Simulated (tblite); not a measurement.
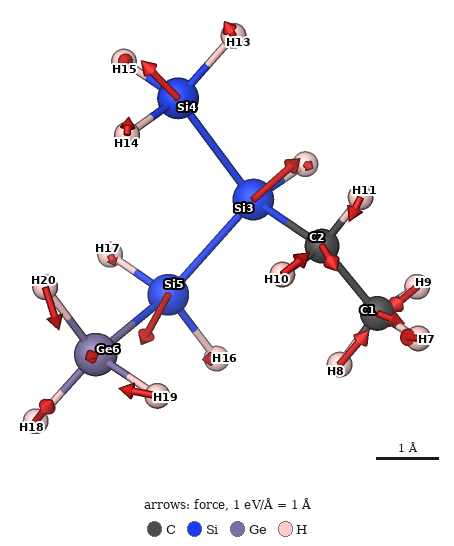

Starting geometry of C2H14GeSi3 with the computed forces as red arrows. Style: ball-and-stick. Shown face on.

Method: GFN2-xTB geometry optimisation, gas phase (tblite 0.8.0). 

What follows when this structure is relaxed?

Answer. It isn't relaxed: the largest force vector, on Si atoms, is 1.21 eV/Å. The final displacements have little in common with the starting forces (cosine between the two patterns 0.23). The atom that moves furthest after the best rigid fit is an H atom (0.67 Å). Largest moves by element: H 0.67 Å, Ge 0.38 Å, Si 0.34 Å, C 0.23 Å. Some distances before and after: Si–Si 2.230 → 2.335 Å, Ge–H 1.551 → 1.504 Å, C–Si 1.874 → 1.918 Å, Ge–Si 2.309 → 2.341 Å. Among the angles between lasting bonds that change: Si–Ge–H 109.4° → 117.6°, H–Ge–H 109.9° → 102.1°, H–Ge–H 109.4° → 102.3°. After 129 geometry steps the energy has fallen by 10.9 kcal/mol. Cost: 2.1 s on 1 thread of Arm Neoverse N1, on a shared host.
